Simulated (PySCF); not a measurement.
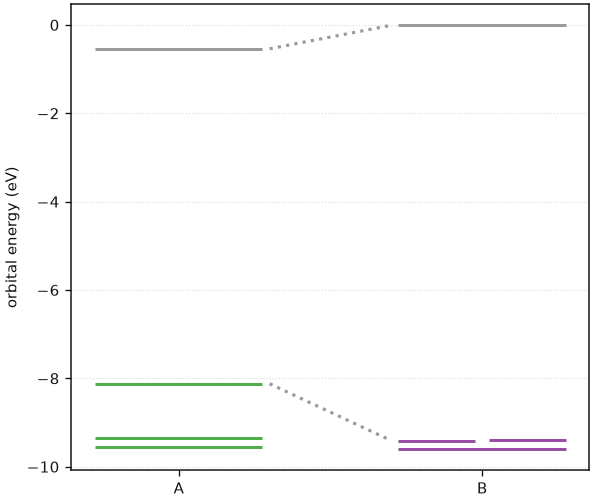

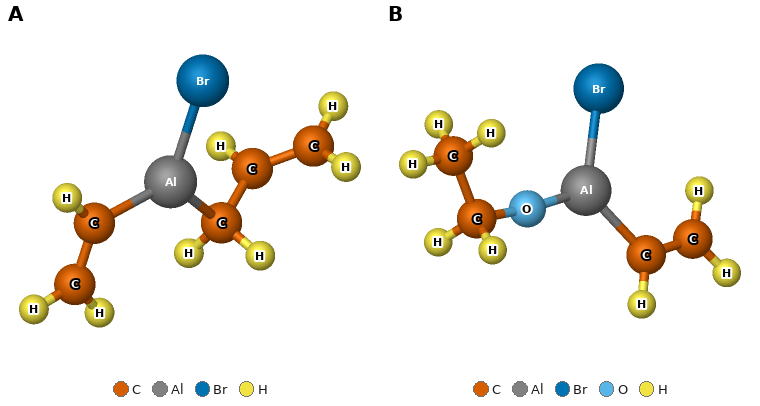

Related molecules: A is C₅H₈AlBr, SMILES C=C[CH2][Al]([Br])[CH]=C, singlet; B is C₄H₈AlBrO, SMILES C=[CH][Al]([Br])[O]CC, singlet. Frontier orbital energies, CAM-B3LYP/def2-SVPD in PySCF 2.14.0, at a GFN2-xTB geometry (no frequency check); drawn are at most three filled levels and, in grey, the LUMO with any level within 0.03 eV of it; dotted lines join the HOMOs and the LUMOs.

Q: What does the change do to the frontier levels?

A: From A to B the HOMO falls by 1.28 eV and the LUMO rises by 0.53 eV, so the separation goes from 7.58 to 9.40 eV.

Limits of at least one run: one conformer of a flexible molecule; spin-orbit coupling is left out, and with Br it can shift these levels and split any degenerate set; the tight-binding geometry is rougher than a DFT one and adds to the error.

Timing: of two timed runs behind this (TDDFT CAM-B3LYP/def2-SVPD; inputs of 15 atoms), the shorter took 69 s of wall time and the longer 75 s, on one thread of Arm Neoverse V2. The hosts were shared with other jobs.
